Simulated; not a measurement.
**Li(100) / 2 layers MgS / Pb(100): current against voltage**

How much leaks through the barrier in Li(100) / 2 layers MgS / Pb(100)?

Calculated with an electronic-structure code; plane-wave DFT, PBE+D3(BJ), PAW files; relaxation of a short slab with its lowest layers held; PAW set soft_1, in the first sound run; inputs show where later runs differ.

## Step 1: The starting structure

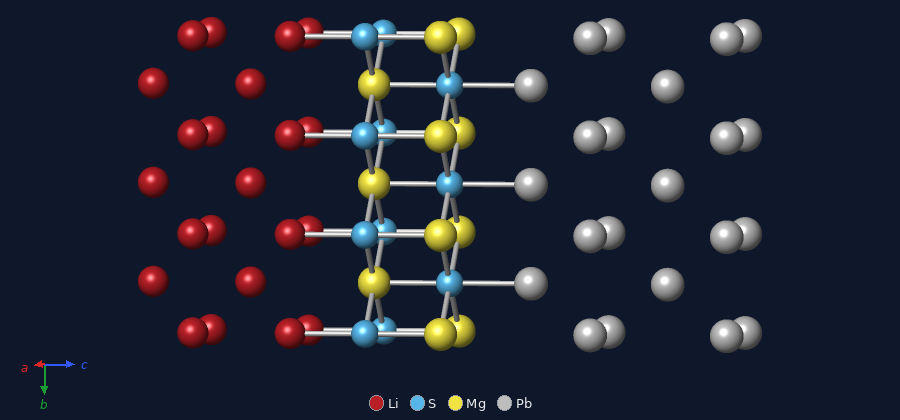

The cell as given, from the side, with the c axis across the page (lithium red, sulfur blue, magnesium yellow, lead light grey). 1×3×1 cells are drawn. Some periodic images of atoms are drawn too.

The cell holds 12 atoms: 4 Li, 2 S, 2 Mg and 4 Pb. Cell: a = 3.510 Å, b = 3.510 Å, c = 36.006 Å, α = 90.0°, β = 90.0°, γ = 90.0°. It derives from MgS and Li and Pb. Vacuum lies along c.

## Step 2: Relaxation of a short slab

The distances at the junction aren't known in advance. A short slab of four layers a side finds them cheaply; its lowest layers are held. D3(BJ) dispersion is added in case the barrier binds weakly; it also acts between the metal's atoms, where it tends to overbind.

File input.yaml:

```yaml
crystal:
  lattice:
    - [3.51, 0.0, 0.0]
    - [0.0, 3.51, 0.0]
    - [0.0, 0.0, 36.0060036518]
  atoms:
    - { symbol: Li, position: [0.5, 0.5, 0.1666388766] }
    - { symbol: Li, position: [0.0, 0.0, 0.215380748] }
    - { symbol: Li, position: [0.5, 0.5, 0.2641226194] }
    - { symbol: Li, position: [0.0, 0.0, 0.3128644908] }
    - { symbol: S, position: [0.0, 0.0, 0.3878485021] }
    - { symbol: Mg, position: [0.5, 0.5, 0.3878485021] }
    - { symbol: S, position: [0.5, 0.5, 0.4634934026] }
    - { symbol: Mg, position: [0.0, 0.0, 0.4634934026] }
    - { symbol: Pb, position: [0.5, 0.5, 0.5448790558] }
    - { symbol: Pb, position: [0.0, 0.0, 0.6132665989] }
    - { symbol: Pb, position: [0.5, 0.5, 0.681654142] }
    - { symbol: Pb, position: [0.0, 0.0, 0.7500416851] }
kpoints:
  mp_grid: { grid: [7, 7, 1] }
hamiltonian:
  xc: pbe
  dispersion: d3bj
  pseudopotentials: { kind: paw, paw: { folder: soft_1 } }
scf:
  occupations: { method: fermi_dirac, width: 0.1 }
relax:
  f_tol: 0.03
  max_steps: 80
  constraints: [{ sites: [0, 1] }]
output:
  write_potential: true
  write_density: true
  volumetric_format: npy
```

On the command line:

```bash
> dft run input.yaml --threads 4 --pin off --max-ram 15360MiB --backend cpu --events-out ev --progress --plain --runs-dir out
```

Numbers of over 12 decimals in the logs are rounded to 6 here.

The program printed:

```text
Engine: dft, aarch64-unknown-linux-gnu
Pseudopotentials: kind: paw
Pseudopotential: Li, paw, valence charge 3, recommended cutoff 420 eV (normal), soft_1/Li.paw
Pseudopotential: S, paw, valence charge 6, recommended cutoff 420 eV (normal), soft_1/S.paw
Pseudopotential: Mg, paw, valence charge 10, recommended cutoff 420 eV (normal), soft_1/Mg.paw
Pseudopotential: Pb, paw, valence charge 14, recommended cutoff 420 eV (normal), soft_1/Pb.paw
Functional definition: PBE
  parameter kappa = 0.804
  parameter beta = 0.066725
  exchange = pbe_x(kappa = kappa, mu = beta*pi^2/3)
  correlation = pbe_c(beta = beta)
Crystal: 12 atoms, lattice volume = 443.598 Å³
Basis set: ecut = 420 eV, 8621 PW (Γ), exchange–correlation on 48×48×486 points (8 copies of the dense FFT grid, shifted against one another)
Bands: 62, of which v1, the nominal top of the filled ones, is band 50 counted from 1 (49 counted from 0)
Symmetry: 8 space group operations
Space group: P4mm (ITA 99), of the structure as read, at distance tolerance 7.6e-5 Å
k-points: 10 of 49
Non-local potential: Li, projectors of the file, l = 0: 3, l = 1: 2, l = 2: 1
Non-local potential: S, projectors of the file, l = 0: 2, l = 1: 2, l = 2: 1
Non-local potential: Mg, projectors of the file, l = 0: 3, l = 1: 2, l = 2: 1
Non-local potential: Pb, projectors of the file, l = 0: 2, l = 1: 2, l = 2: 2, l = 3: 1
PAW form: soft (Blöchl's): semilocal exchange-correlation on the pseudo side does not see the compensation charge
PAW one-centre angular grid: Li, 110 points (default); XC on 96 Gauss nodes
PAW one-centre angular grid: S, 110 points (default); XC on 64 Gauss nodes
PAW one-centre angular grid: Mg, 110 points (default); XC on 64 Gauss nodes
PAW one-centre angular grid: Pb, 590 points (default); XC on 64 Gauss nodes
Initial density: superposition of atomic densities (neutral atoms: chi_scale 0, normalization atom)
Initial wavefunctions: pseudopotential atomic-orbital guess
Functional: x = pbe(κ = 0.804, μ = 0.219515), c = pbe(β = 0.066725)
SCF iter   1: F=—  HF=-54115.368119 eV  |F-HF|=—  |Δ(HF+E_count)|=         —  Δρ=2.13e-2  dr2=6.38e1  ethr=3.10e-3  ⟨swp⟩=13.8  Hψ=3575  notcnv=0  defer=5
preconditioner: auto → LDOS  [metal: Δε(μ)=0.061 eV  Ē_g=13.532 eV  σ=0.100 eV  W_gap=0.15  n_scr=76 (ndim 8)  ℏωp=15.4 eV  f_vac=0.315  D(μ)=5.41/eV (n_scr^D=16)  β→1.0]
SCF iter   2: F=—  HF=-54113.395529 eV  |F-HF|=—  |Δ(HF+E_count)|=    1.97e0  Δρ=1.27e-2  dr2=2.32e0  ethr=3.10e-3  ⟨swp⟩=4.3  Hψ=1248  notcnv=0  defer=14
SCF iter   3: F=—  HF=-54113.167347 eV  |F-HF|=—  |Δ(HF+E_count)|=   2.28e-1  Δρ=4.30e-3  dr2=4.41e-1  ethr=2.32e-3  ⟨swp⟩=3.4  Hψ=1092  notcnv=0  defer=8
SCF iter   4: F=—  HF=-54113.121557 eV  |F-HF|=—  |Δ(HF+E_count)|=   4.58e-2  Δρ=1.25e-3  dr2=3.78e-2  ethr=4.41e-4  ⟨swp⟩=2.7  Hψ=895  notcnv=0  defer=8
SCF iter   5: F=—  HF=-54113.118721 eV  |F-HF|=—  |Δ(HF+E_count)|=   2.84e-3  Δρ=4.72e-4  dr2=2.91e-3  ethr=3.78e-5  ⟨swp⟩=2.0  Hψ=762  notcnv=0  defer=8
SCF iter   6: F=—  HF=-54113.119759 eV  |F-HF|=—  |Δ(HF+E_count)|=   1.04e-3  Δρ=1.64e-4  dr2=5.35e-4  ethr=2.91e-6  ⟨swp⟩=2.0  Hψ=735  notcnv=0  defer=8
SCF iter   7: F=—  HF=-54113.119799 eV  |F-HF|=—  |Δ(HF+E_count)|=   3.97e-5  Δρ=5.39e-5  dr2=7.32e-5  ethr=5.35e-7  ⟨swp⟩=2.0  Hψ=721  notcnv=0  defer=8
SCF iter   8: F=-54113.119804 eV  HF=-54113.119806 eV  |F-HF|=1.91e-6  |Δ(HF+E_count)|=   7.09e-6  Δρ=1.87e-5  dr2=8.57e-6  ethr=2.25e-8  ⟨swp⟩=13.4  Hψ=5779  notcnv=0
WARN: dispersion: an atom stands within reach of a switch of its C6 between two reference coordination numbers of its element: through that C6 alone, e_disp changes by 0.025 eV or more while the distances to its neighbours run over a stretch of 0.05 Å that contains this geometry (sites counted from 0 in the run's list of atoms or, in a supercell that it derives, in that cell's: here a list of 12) — site 11 (Pb): coordination number 3.731 (about 3.28 to 4.19 with every neighbour 0.05 Å farther or nearer), switch near 3.409 between the references 3.910 (weight 0.93) and 2.908 (weight 0.07), e_disp changing by some 0.03 eV. [rest of the remark cut]
SCF 1 converged in 8 iterations: F = -54113.119804 eV  dr2 = 8.57e-6
  greatest PAW one-centre occupation: 1.000 electrons in one spin orbital (limit 2), on the Mg atom at site 5 (counted from 0), in its partial waves of l = 0
relax step   1: F+E_penalty+E_count = -54113.11980424 eV  Δ(F+E_penalty+E_count) = +0.000e0 eV  max|allowed force component| = 6.791e-1 eV/Å  Δτ_max = 0.0000 Å  (8 SCF iters, dr2 threshold 2.25e-5 eV, accepted)
Initial density: handed on by an earlier stage of this run
Initial wavefunctions: those handed on with the density
iter 1 solved again at ethr=1.67e-4 eV; its pass at ethr=3.10e-3 eV (dr2=1.67e-1 eV) is discarded
SCF iter   1: F=—  HF=-54113.310771 eV  |F-HF|=—  |Δ(HF+E_count)|=         —  Δρ=3.77e-3  dr2=1.70e-1  ethr=1.67e-4  ⟨swp⟩=1.2  Hψ=2612  notcnv=0  defer=7
preconditioner: auto → LDOS  [metal: Δε(μ)=0.090 eV  Ē_g=13.729 eV  σ=0.100 eV  W_gap=0.22  n_scr=76 (ndim 8)  ℏωp=15.4 eV  f_vac=0.325  D(μ)=5.14/eV (n_scr^D=16)  β→1.0]
SCF iter   2: F=—  HF=-54113.315852 eV  |F-HF|=—  |Δ(HF+E_count)|=   5.08e-3  Δρ=2.93e-3  dr2=1.75e-1  ethr=1.67e-4  ⟨swp⟩=3.0  Hψ=1051  notcnv=0  defer=7
SCF iter   3: F=—  HF=-54113.290453 eV  |F-HF|=—  |Δ(HF+E_count)|=   2.54e-2  Δρ=3.94e-4  dr2=2.81e-3  ethr=1.67e-4  ⟨swp⟩=2.0  Hψ=826  notcnv=0  defer=7
SCF iter   4: F=—  HF=-54113.291263 eV  |F-HF|=—  |Δ(HF+E_count)|=   8.10e-4  Δρ=1.85e-4  dr2=7.87e-4  ethr=2.81e-6  ⟨swp⟩=2.0  Hψ=797  notcnv=0  defer=10
SCF iter   5: F=—  HF=-54113.291162 eV  |F-HF|=—  |Δ(HF+E_count)|=   1.01e-4  Δρ=6.21e-5  dr2=1.24e-4  ethr=7.87e-7  ⟨swp⟩=2.0  Hψ=765  notcnv=0  defer=10
SCF iter   6: F=-54113.291154 eV  HF=-54113.291155 eV  |F-HF|=8.94e-7  |Δ(HF+E_count)|=   7.45e-6  Δρ=1.69e-5  dr2=2.74e-6  ethr=2.88e-8  ⟨swp⟩=11.3  Hψ=5357  notcnv=0
SCF 2 converged in 6 iterations: F = -54113.291154 eV  dr2 = 2.74e-6
relax step   2: F+E_penalty+E_count = -54113.29115393 eV  Δ(F+E_penalty+E_count) = -1.713e-1 eV  max|allowed force component| = 3.144e-1 eV/Å  Δτ_max = 0.1911 Å  (6 SCF iters, dr2 threshold 2.88e-5 eV, accepted)
SCF iter   1: F=—  HF=-54113.373715 eV  |F-HF|=—  |Δ(HF+E_count)|=         —  Δρ=3.43e-3  dr2=4.25e-1  ethr=1.60e-3  ⟨swp⟩=5.8  Hψ=1785  notcnv=0  defer=2
preconditioner: auto → LDOS  [metal: Δε(μ)=0.117 eV  Ē_g=13.697 eV  σ=0.100 eV  W_gap=0.28  n_scr=76 (ndim 8)  ℏωp=15.4 eV  f_vac=0.324  D(μ)=4.81/eV (n_scr^D=16)  β→1.0]
SCF iter   2: F=—  HF=-54113.374046 eV  |F-HF|=—  |Δ(HF+E_count)|=   3.30e-4  Δρ=2.47e-3  dr2=1.81e-1  ethr=4.25e-4  ⟨swp⟩=2.9  Hψ=1010  notcnv=0  defer=8
SCF iter   3: F=—  HF=-54113.353361 eV  |F-HF|=—  |Δ(HF+E_count)|=   2.07e-2  Δρ=5.85e-4  dr2=5.77e-3  ethr=1.81e-4  ⟨swp⟩=2.0  Hψ=879  notcnv=0  defer=8
SCF iter   4: F=—  HF=-54113.353382 eV  |F-HF|=—  |Δ(HF+E_count)|=   2.08e-5  Δρ=1.96e-4  dr2=6.70e-4  ethr=5.77e-6  ⟨swp⟩=2.1  Hψ=785  notcnv=0  defer=8
SCF iter   5: F=—  HF=-54113.353346 eV  |F-HF|=—  |Δ(HF+E_count)|=   3.62e-5  Δρ=9.13e-5  dr2=1.94e-4  ethr=6.70e-7  ⟨swp⟩=2.2  Hψ=777  notcnv=0  defer=8
SCF iter   6: F=—  HF=-54113.353334 eV  |F-HF|=—  |Δ(HF+E_count)|=   1.15e-5  Δρ=2.76e-5  dr2=9.61e-6  ethr=1.94e-7  ⟨swp⟩=2.0  Hψ=721  notcnv=0  defer=8
SCF iter   7: F=-54113.353334 eV  HF=-54113.353336 eV  |F-HF|=1.41e-6  |Δ(HF+E_count)|=   1.67e-6  Δρ=1.43e-5  dr2=2.63e-6  ethr=6.18e-9  ⟨swp⟩=12.1  Hψ=5611  notcnv=0
SCF 3 converged in 7 iterations: F = -54113.353334 eV  dr2 = 2.63e-6
relax step   3: F+E_penalty+E_count = -54113.35333428 eV  Δ(F+E_penalty+E_count) = -6.218e-2 eV  max|allowed force component| = 2.730e-1 eV/Å  Δτ_max = 0.2000 Å  (7 SCF iters, dr2 threshold 6.18e-6 eV, accepted)
[...]
relax step   4: F+E_penalty+E_count = -54113.39122809 eV  Δ(F+E_penalty+E_count) = -3.789e-2 eV  max|allowed force component| = 9.177e-2 eV/Å  Δτ_max = 0.1934 Å  (6 SCF iters, dr2 threshold 1.60e-5 eV, accepted)
[...]
relax step   5: F+E_penalty+E_count = -54113.40611026 eV  Δ(F+E_penalty+E_count) = -1.488e-2 eV  max|allowed force component| = 7.393e-2 eV/Å  Δτ_max = 0.1914 Å  (8 SCF iters, dr2 threshold 9.52e-7 eV, accepted)
[...]
relax step   6: F+E_penalty+E_count = -54113.40893292 eV  Δ(F+E_penalty+E_count) = -2.823e-3 eV  max|allowed force component| = 1.020e-1 eV/Å  Δτ_max = 0.1740 Å  (9 SCF iters, accepted)
[...]
relax step   7: F+E_penalty+E_count = -54113.41334187 eV  Δ(F+E_penalty+E_count) = -4.409e-3 eV  max|allowed force component| = 4.999e-2 eV/Å  Δτ_max = 0.0788 Å  (6 SCF iters, dr2 threshold 6.75e-6 eV, accepted)
[...]
relax step   8: F+E_penalty+E_count = -54113.41488612 eV  Δ(F+E_penalty+E_count) = -1.544e-3 eV  max|allowed force component| = 1.088e-2 eV/Å  Δτ_max = 0.0447 Å  (8 SCF iters, accepted)
SCF iter   1: F=—  HF=-54113.414926 eV  |F-HF|=—  |Δ(HF+E_count)|=         —  Δρ=4.30e-4  dr2=3.77e-3  ethr=2.93e-4  ⟨swp⟩=3.9  Hψ=1264  notcnv=0  defer=9
preconditioner: auto → LDOS  [metal: Δε(μ)=0.150 eV  Ē_g=13.734 eV  σ=0.100 eV  W_gap=0.35  n_scr=76 (ndim 8)  ℏωp=15.4 eV  f_vac=0.334  D(μ)=4.48/eV (n_scr^D=14)  β→1.0]
SCF iter   2: F=—  HF=-54113.415058 eV  |F-HF|=—  |Δ(HF+E_count)|=   1.32e-4  Δρ=1.81e-4  dr2=8.12e-4  ethr=3.77e-6  ⟨swp⟩=2.8  Hψ=1133  notcnv=0  defer=9
SCF iter   3: F=—  HF=-54113.415019 eV  |F-HF|=—  |Δ(HF+E_count)|=   3.88e-5  Δρ=8.48e-5  dr2=8.05e-5  ethr=8.12e-7  ⟨swp⟩=2.1  Hψ=970  notcnv=0  defer=9
SCF iter   4: F=—  HF=-54113.415336 eV  |F-HF|=—  |Δ(HF+E_count)|=   3.16e-4  Δρ=1.56e-5  dr2=5.20e-6  ethr=8.05e-8  ⟨swp⟩=2.1  Hψ=1008  notcnv=0  defer=9
SCF iter   5: F=—  HF=-54113.415336 eV  |F-HF|=—  |Δ(HF+E_count)|=   1.36e-8  Δρ=8.53e-6  dr2=1.10e-6  ethr=5.20e-9  ⟨swp⟩=2.7  Hψ=775  notcnv=0  defer=9
SCF iter   6: F=-54113.415336 eV  HF=-54113.415336 eV  |F-HF|=1.23e-8  |Δ(HF+E_count)|=   1.30e-7  Δρ=2.56e-6  dr2=6.88e-8  ethr=1.00e-10  ⟨swp⟩=9.3  Hψ=4616  notcnv=0
SCF 9 converged in 6 iterations: F = -54113.415336 eV  dr2 = 6.88e-8
relax step   9: F+E_penalty+E_count = -54113.41533569 eV  Δ(F+E_penalty+E_count) = -4.496e-4 eV  max|allowed force component| = 9.975e-3 eV/Å  Δτ_max = 0.0354 Å  (6 SCF iters, accepted)
NSCF: frozen V_eff on 10 k-points
the band table was solved once a step of the walk had ended and its energy, with any forces and stress, was formed, with the checks that follow a solve (3142 applications of the Hamiltonian). They found nothing against the state; the energy, forces and stress were not computed again (output.eigenvalues in the input reference)
WARN: The output density's exchange-correlation potential varies sharply where the density is thin. Do not read a vacuum level from v_tot or v_xc, or from such a field of the output density. On a cell that repeats whose density bears no net charge and no dipole along the vacuum's axis use v_es (v_loc + v_h of the components); under efield.dipole_correction with no amplitude use v_es + v_field, which holds any externa [...]
SCF converged after 6 iterations
Free energy (F): -54113.415336 eV
Harris-Foulkes:  -54113.415336 eV  (|F-HF|=1.23e-8)
Internal energy: -54113.262833 eV  (E = F + TS)
E sigma→0 (E₀):  -54113.339084 eV
Entropy (-TS):   -0.152503 eV (-12.709 meV/atom)
Fermi energy:    3.487714 eV
--- Per-component energies (eV) ---
  E_band       = -1744.322283
  E_kinetic    = 1592.363149
  E_local      = -96100.951453  (includes V_loc(G=0)·N_el)
  E_nonlocal   = 1599.930228
  E_hartree    = 46625.193856
  E_xc         = -1089.507175
  E_vxc        = -831.448621  (∫ρ·V_xc dr)
  E_paw        = -43487.975230  (= ΣΔE_a)
  E_vpaw       = -1254.623470  (= ΣTr[D̂ρ^β])
  E_aug_tail   = 0.000706  (compensation charges beyond the density's cutoff)
  E_ewald      = 36750.918992
  E_disp       = -3.235905  (pairwise vdW)
  E_smearing   = -0.152503  (= −TS)
  E_closure    = -0.000000  (closes the sum)
  Σ components = -54113.415336   (vs F -54113.415336, Δ=0.00e0)
--- Forces (eV/Å), atoms counted from 1 ---
  atom   1  Li    -0.00000000     0.00000000     0.06381935
  atom   2  Li     0.00000000     0.00000000    -0.05759626
  atom   3  Li     0.00000000     0.00000000     0.00146342
  atom   4  Li    -0.00000000     0.00000000    -0.00133497
  atom   5  S      0.00000000     0.00000000    -0.00501508
  atom   6  Mg     0.00000000     0.00000000     0.00141098
  atom   7  S     -0.00000000     0.00000000    -0.00631168
  atom   8  Mg    -0.00000000     0.00000000     0.00997476
  atom   9  Pb     0.00000000     0.00000000    -0.00603374
  atom  10  Pb    -0.00000000     0.00000000     0.00418664
  atom  11  Pb     0.00000000     0.00000000    -0.00366539
  atom  12  Pb     0.00000000     0.00000000    -0.00088904
  max |Σ_I F_I| component: 8.98e-6 eV/Å
--- Band table (eV; the first three rows and the last of 10) ---
  k-point 0: bands = [... 46 lower, 1.6951, 2.9092, 3.4335, 4.6454, 5.1051, 5.4134, 5.8017, 5.8356, ... 8 higher]
  k-point 1: bands = [... 46 lower, 1.8825, 2.7106, 3.5963, 3.9061, 4.4102, 5.1092, 5.3921, 5.7776, ... 8 higher]
  k-point 2: bands = [... 46 lower, 1.2102, 2.3598, 2.3939, 2.7482, 3.9377, 4.4683, 4.6971, 4.7927, ... 8 higher]
  k-point 9: bands = [... 46 lower, 1.5893, 1.6642, 2.5287, 3.2901, 3.3482, 3.6359, 3.9721, 4.0029, ... 8 higher]
--- Relaxed structure (9 steps of the walk, 9 accepted, 0 SCFs on fresh bases) ---
  F+E_penalty+E_count = -54113.41533569 eV   max|allowed force component| = 9.975e-3 eV/Å
  atoms:
    - { symbol: Li, position: [0.5, 0.5, 0.1666388766] }
    - { symbol: Li, position: [0.0, 0.0, 0.215380748] }
    - { symbol: Li, position: [0.5, 0.5, 0.254460] }
    - { symbol: Li, position: [0, 0.0, 0.299465] }
    - { symbol: S, position: [0, 0.0, 0.365042] }
    - { symbol: Mg, position: [0.5, 0.5, 0.369560] }
    - { symbol: S, position: [0.5, 0.5, 0.441095] }
    - { symbol: Mg, position: [0, 0.0, 0.438019] }
    - { symbol: Pb, position: [0.5, 0.5, 0.536808] }
    - { symbol: Pb, position: [0, 0.0, 0.604572] }
    - { symbol: Pb, position: [0.5, 0.5, 0.677038] }
    - { symbol: Pb, position: [0, 0.0, 0.743896] }
```

It took 66 s on 4 threads of Arm Neoverse V1, shared host; peak memory 0.97 GiB; 4.2 min of CPU time.

The steps of the relaxation:

| step | energy less that of the first step (eV) | largest force component (eV/Å) |
| --- | --- | --- |
| 1 | 0.0000 | 0.6791 |
| 2 | -0.1713 | 0.3144 |
| 3 | -0.2335 | 0.2730 |
| 4 | -0.2714 | 0.0918 |
| 5 | -0.2863 | 0.0739 |
| 6 | -0.2891 | 0.1020 |
| 7 | -0.2935 | 0.0500 |
| 8 | -0.2951 | 0.0109 |
| 9 | -0.2955 | 0.0100 |

The run keeps the 8 symmetry operations that it works with, so distortions that break them were not tested.

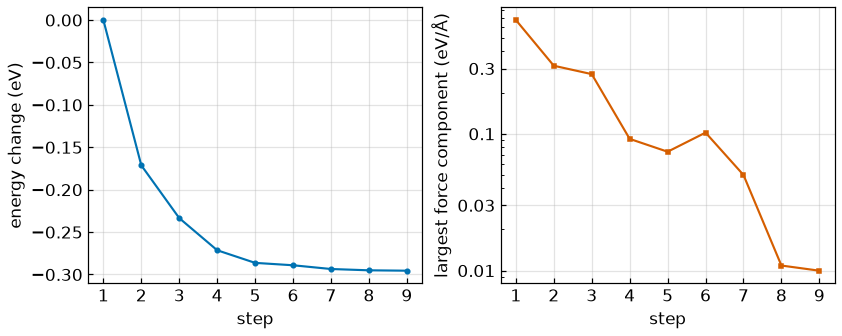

Energy and largest force along the relaxation.

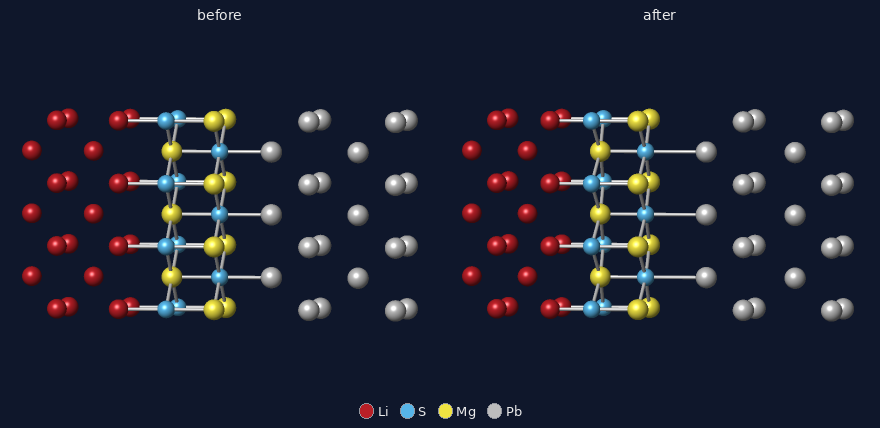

Before and after, at one scale.

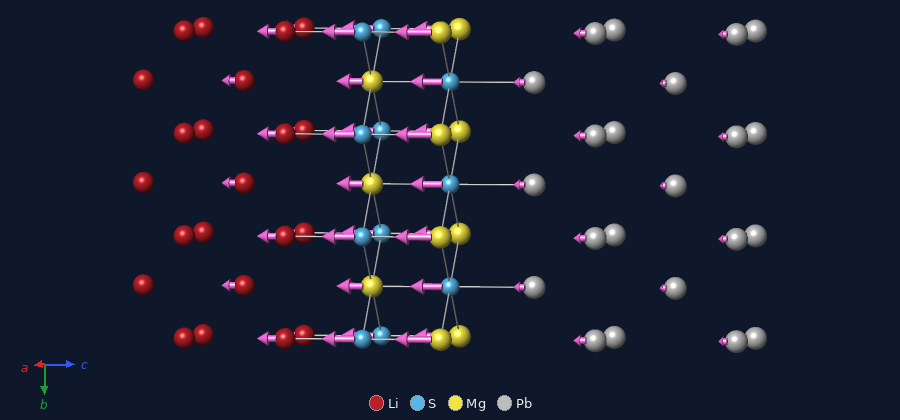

Displacements in the relaxation, exaggerated; the longest in the cell stands for 0.92 Å. 1×3×1 cells are drawn. Some periodic images of atoms are drawn too.

The atoms that moved most (Å):

| atom | dx | dy | dz | length |
| --- | --- | --- | --- | --- |
| Mg8 | 0.000 | 0.000 | -0.917 | 0.917 |
| S5 | 0.000 | 0.000 | -0.821 | 0.821 |
| S7 | 0.000 | 0.000 | -0.806 | 0.806 |
| Mg6 | 0.000 | 0.000 | -0.659 | 0.659 |
| Li4 | 0.000 | 0.000 | -0.482 | 0.482 |
| Li3 | 0.000 | 0.000 | -0.348 | 0.348 |
| Pb10 | 0.000 | 0.000 | -0.313 | 0.313 |
| Pb9 | 0.000 | 0.000 | -0.291 | 0.291 |

The relaxed structure:

```cif
data_structure
_symmetry_space_group_name_H-M 'P 1'
_symmetry_Int_Tables_number 1
_cell_length_a 3.5100
_cell_length_b 3.5100
_cell_length_c 36.0060
_cell_angle_alpha 90.000
_cell_angle_beta 90.000
_cell_angle_gamma 90.000
_cell_volume 443.60
loop_
_atom_site_label
_atom_site_type_symbol
_atom_site_fract_x
_atom_site_fract_y
_atom_site_fract_z
_atom_site_occupancy
Li1 Li 0.50000 0.50000 0.16664 1
Li2 Li 0.00000 0.00000 0.21538 1
Li3 Li 0.50000 0.50000 0.25446 1
Li4 Li 0.00000 0.00000 0.29946 1
S5 S 0.00000 0.00000 0.36504 1
Mg6 Mg 0.50000 0.50000 0.36956 1
S7 S 0.50000 0.50000 0.44109 1
Mg8 Mg 0.00000 0.00000 0.43802 1
Pb9 Pb 0.50000 0.50000 0.53681 1
Pb10 Pb 0.00000 0.00000 0.60457 1
Pb11 Pb 0.50000 0.50000 0.67704 1
Pb12 Pb 0.00000 0.00000 0.74390 1
```

Numbers from this step:

- free energy: -54113.4153 eV
- energy at zero smearing: -54113.3391 eV
- Fermi energy: 3.488 eV

One spacing between layers goes from 1.75 Å at the start to 1.41 Å. The largest force component on a free atom ends at 0.0100 eV/Å, under the tolerance of 0.03, after 9 steps.

(Part 1 of 2 ends here.)

[Logs are printed without paths, hosts, clocks, repeated set-up lines and the standing remarks that a program may print on its own settings, such as how far it seeks lower states.]

[Hosts, paths, dates, database ids (printed as entryN), source tags and the programs' standing remarks are cut or masked in the printed files.]
